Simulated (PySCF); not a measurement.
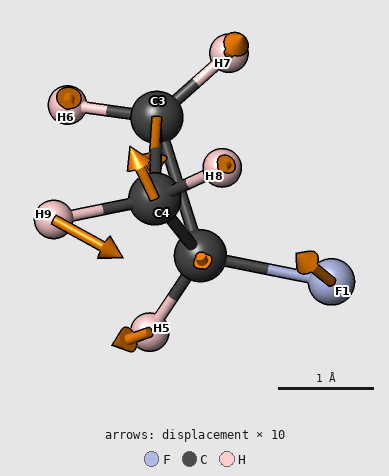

This is a relaxation of C3H5F. The starting structure is drawn; orange arrows show the displacements, magnified 10 times. The two geometries are superimposed by the best rigid fit.

The picture is a ball-and-stick view, seen from a free direction.

The start comes from MMFF94s. Its atoms were then displaced at random by about 0.03 Å.

These are results of PBE0-D3(BJ)/def2-SVP geometry optimisation, gas phase (PySCF), not measurements. 

> Describe the change and its energy.

An H atom moves most after the best rigid fit: 0.086 Å. Largest moves by element: H 0.086 Å, F 0.073 Å, C 0.069 Å. Among the contacts that change: C–C 1.416 → 1.486 Å, C–H 1.162 → 1.093 Å, C–H 1.032 → 1.093 Å, C–F 1.415 → 1.357 Å. Bond angles that change, for instance: C–C–H 114.2° → 119.4°, C–C–H 121.4° → 116.8°, F–C–H 107.2° → 111.8°. The energy falls by 9.75 kcal/mol in 6 geometry steps.

The PBE0-D3(BJ)/def2-SVP geometry optimisation behind this (9 atoms in its input) needed 9.8 s (wall time) on one thread of Arm Neoverse V2, with a peak memory of 0.33 GiB. The host was shared, so the time is rough.
